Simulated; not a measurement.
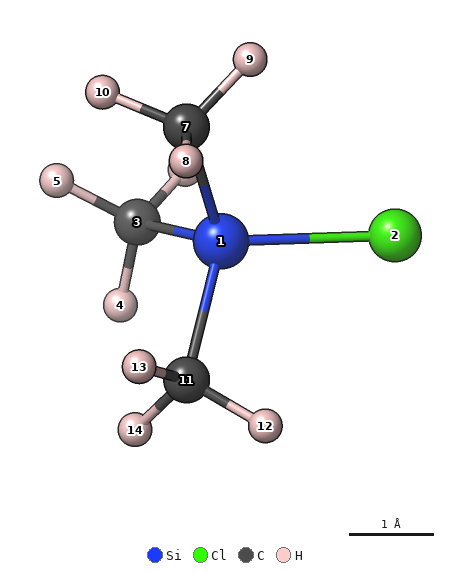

This is the input geometry for a relaxation of C$_{3}$H$_{9}$ClSi. The picture is a ball-and-stick view, seen from a free direction.

The run prepares the start of a later molecular dynamics calculation, from a guessed geometry.

Theory: RKS PBE0-D4/6-31G.

Input
```yaml
crystal:
  periodic: [false, false, false]
  atoms:
    - { symbol: Si, position_ang: [0.0, 0.0, 0.0] }
    - { symbol: Cl, position_ang: [0.0, 0.0, 2.13] }
    - { symbol: C, position_ang: [1.7634, 0.0, -0.6227] }
    - { symbol: H, position_ang: [2.1111, -1.0463, -0.7509] }
    - { symbol: H, position_ang: [1.8119, 0.5276, -1.5981] }
    - { symbol: H, position_ang: [2.4154, 0.5187, 0.1108] }
    - { symbol: C, position_ang: [-0.8808, 1.5259, -0.6227] }
    - { symbol: H, position_ang: [-1.9334, 1.2723, -0.8671] }
    - { symbol: H, position_ang: [-0.8624, 2.3106, 0.1622] }
    - { symbol: H, position_ang: [-0.3704, 1.9025, -1.5336] }
    - { symbol: C, position_ang: [-0.8808, -1.5259, -0.6227] }
    - { symbol: H, position_ang: [-1.3804, -2.0377, 0.2261] }
    - { symbol: H, position_ang: [-1.6409, -1.2332, -1.3768] }
    - { symbol: H, position_ang: [-0.1449, -2.2146, -1.0879] }
basis:
  gaussian: { orbitals: "6-31G" }
hamiltonian:
  xc: pbe0
  dispersion: d4
relax:
  f_tol: 0.02
  max_steps: 40
output:
  orbitals: {}
```

Launched with:
```bash
dft run input.yaml --threads 1 --pin off --max-ram 2048MiB --backend cpu --events-out ev --progress --plain --runs-dir out
```

Where does the relaxation end?

Over 10 geometry steps the energy falls by 0.307 eV. Largest force component: 1.2 eV/Å at the start, 0.0058 eV/Å at the end. The largest moves after the best rigid fit, 0.90 Å, are those of H12 and H13. Largest moves by element: H 0.90 Å, Cl 0.25 Å, C 0.17 Å, Si 0.10 Å. Some distances before and after: Si1–Cl2 2.130 → 2.205 Å, Si1–C11 1.869 → 1.894 Å, C11–H12 1.110 → 1.094 Å, C11–H13 1.110 → 1.096 Å. Bond angles that change, for instance: Cl2–Si1–C3 109.4° → 106.2°, C3–Si1–C7 109.5° → 112.5°. Among other motions, groups turn about Si1–C11 by about 50°, Si1–C7 by about 35°, Si1–C3 by about 30°. Cost: 65 s on 1 thread of Arm Neoverse V1, with other jobs on the host, peak memory 0.16 GiB.

Step by step:

| step | E − E(0), eV | largest force component, eV/Å |
| --- | --- | --- |
| 0 | 0.0000 | 1.1743 |
| 1 | -0.1768 | 0.4304 |
| 2 | -0.2184 | 0.2767 |
| 3 | -0.2584 | 0.1276 |
| 4 | -0.2632 | 0.5257 |
| 5 | -0.3003 | 0.1391 |
| 6 | -0.3039 | 0.1390 |
| 7 | -0.3040 | 0.2075 |
| 8 | -0.3070 | 0.0308 |
| 9 | -0.3073 | 0.0021 |
| 10 | -0.3074 | 0.0058 |

Final geometry:

```xyz
14

Si    0.0052   -0.0342   -0.0971
Cl    0.0333   -0.2407    2.0976
C     1.8167    0.0444   -0.6430
H     2.3498   -0.8635   -0.3465
H     1.8762    0.1424   -1.7332
H     2.3203    0.9029   -0.1893
C    -0.9342    1.5685   -0.4651
H    -1.9548    1.5158   -0.0753
H    -0.4333    2.4243   -0.0033
H    -0.9829    1.7358   -1.5473
C    -0.8870   -1.5673   -0.7602
H    -1.9050   -1.6233   -0.3639
H    -0.9411   -1.5264   -1.8543
H    -0.3551   -2.4789   -0.4726
```

The end point in the same view:

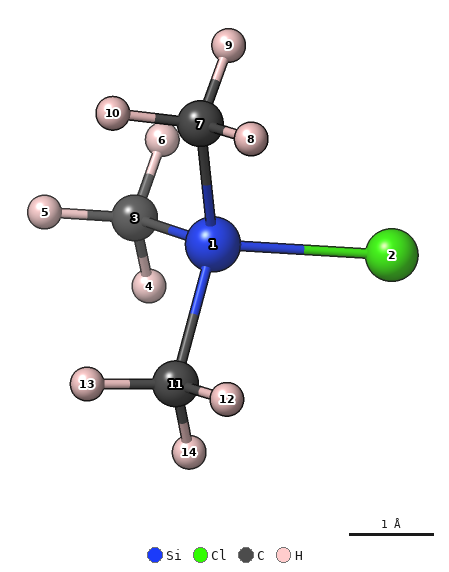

Limits of the set-up: the basis has no polarisation functions, which atoms past neon need.
